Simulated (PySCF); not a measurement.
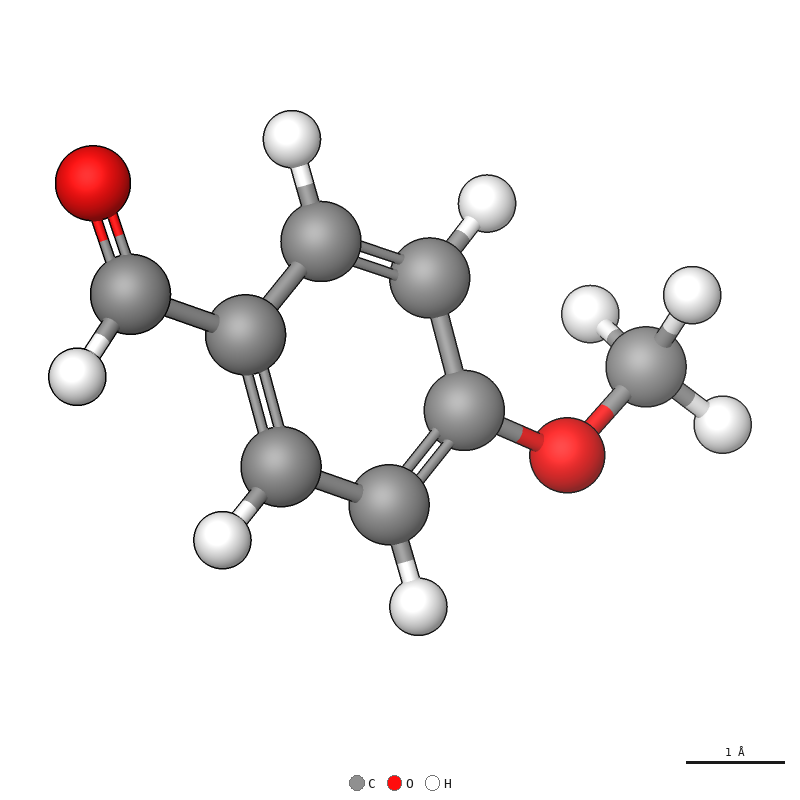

Figure made from data computed with PySCF.

Ball-and-stick drawing of a structure.

### What is the molecular formula?

C8H8O2, 18 atoms: 8 carbon, 8 hydrogen and 2 oxygen.

### Name functional groups in it.

Among them: ether, aldehyde.

Time and hardware: the PBE0-D3(BJ)/def2-SVP geometry optimisation behind this (18 atoms in its input) took 2 min on one thread (processor not recorded).
